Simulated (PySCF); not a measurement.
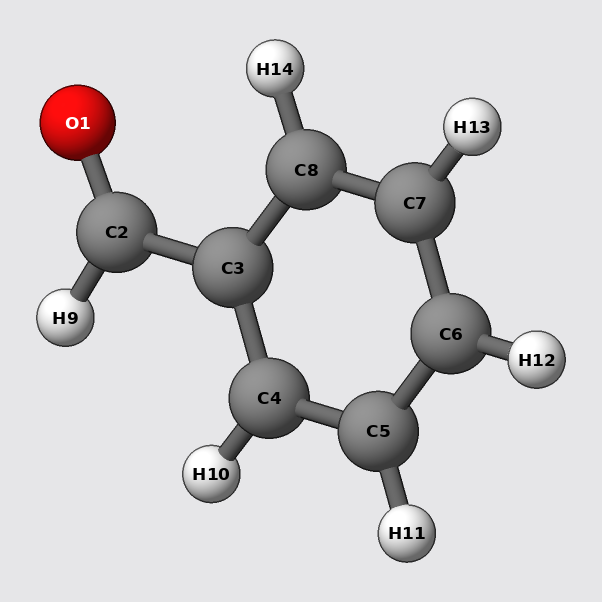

The computed structure is the end point of a PBE0-D3(BJ)/def2-SVP optimisation. No frequency run is at hand to confirm it as a minimum. Properties computed with GIAO PBE0/pcSseg-0 NMR shielding, non-relativistic, gas phase (PySCF 2.14.0). Principal shieldings σ11 ≤ σ22 ≤ σ33, span Ω = σ33 − σ11, skew κ = 3(σiso − σ22)/Ω.

Give the shielding tensors of the C atoms.

```tsv
atom	σ11	σ22	σ33	σiso	Ω	κ
C2	−107.8	−18.9	87.2	−13.1	195.0	0.09
C3	−42.5	16.7	175.9	50.1	218.4	0.46
C4	−54.1	18.1	182.7	48.9	236.8	0.39
C5	−57.8	33.6	187.4	54.4	245.2	0.25
C6	−66.4	26.3	185.9	48.6	252.4	0.27
C7	−57.6	32.0	187.7	54.0	245.3	0.27
C8	−53.7	23.1	194.2	54.6	247.9	0.38
```

Shieldings and span in ppm.

Time and hardware: the PBE0/pcSseg-0 NMR shielding run behind this (14 atoms in its input) took 8.6 s on one thread (processor not recorded).
